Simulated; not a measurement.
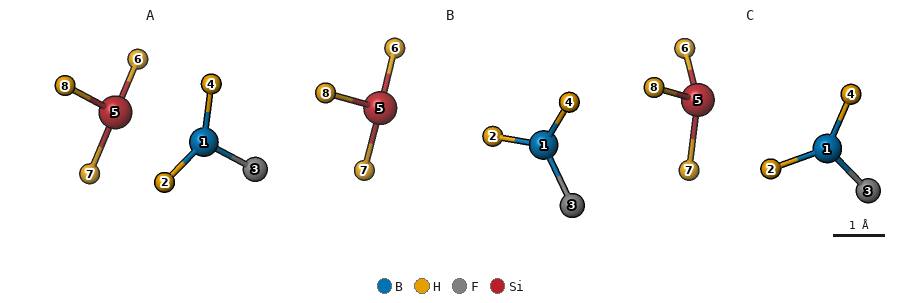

3 geometries from one relaxation of BSiH5F (multiplicity 2), in shuffled order. A ball-and-stick model, seen at a tilt.

The run was meant to prepare an end point of a later path (reaction) calculation, from a guessed geometry; whether the relaxed structure still is that end point isn't judged here.

These are results of UKS BLYP-D4/def2-SVP, not measurements. (collinear spin; force threshold 0.03 eV/Å; at most 50 steps)

### Order the frames from highest to lowest energy.

B, C, A. They are steps 0, 22, 36, at +0.458 eV, +0.312 eV relative to the last. The energy falls by 0.458 eV in 30 accepted moves (36 points after the start). Largest force component: 0.38 eV/Å at the start, 0.0089 eV/Å at the end. The line search rejected the trial steps at points 5, 7, 9, 17, 23, 34 of the run, counted from 0. The forces were under the threshold at step 4 (counted from 0), but the run went on from there. The largest move after the best rigid fit is that of H4, 1.39 Å. Largest moves by element: H 1.39 Å, F 1.32 Å, B 0.87 Å, Si 0.78 Å. Some distances before and after: B1–Si5 3.869 → 2.248 Å, B1–F3 1.326 → 1.362 Å, B1–H2 1.204 → 1.233 Å, B1–H4 1.215 → 1.226 Å.

Limits of the set-up: the start holds two separate molecules, 2.7 Å apart at their closest, whose relative position is a soft coordinate.

Cost: a run of the BLYP-D4/def2-SVP relaxation behind this (8 atoms in its input) took 81 s of wall time on 2 threads of Intel Xeon Platinum 8259CL (Skylake/Cascade Lake), with a peak memory of 0.17 GiB. Launch command: `dft run input.yaml --threads 2 --pin off --max-ram 3072MiB --backend cpu --events-out ev --progress --plain --runs-dir out`. The host was shared, so the time is rough. The program was a development build.
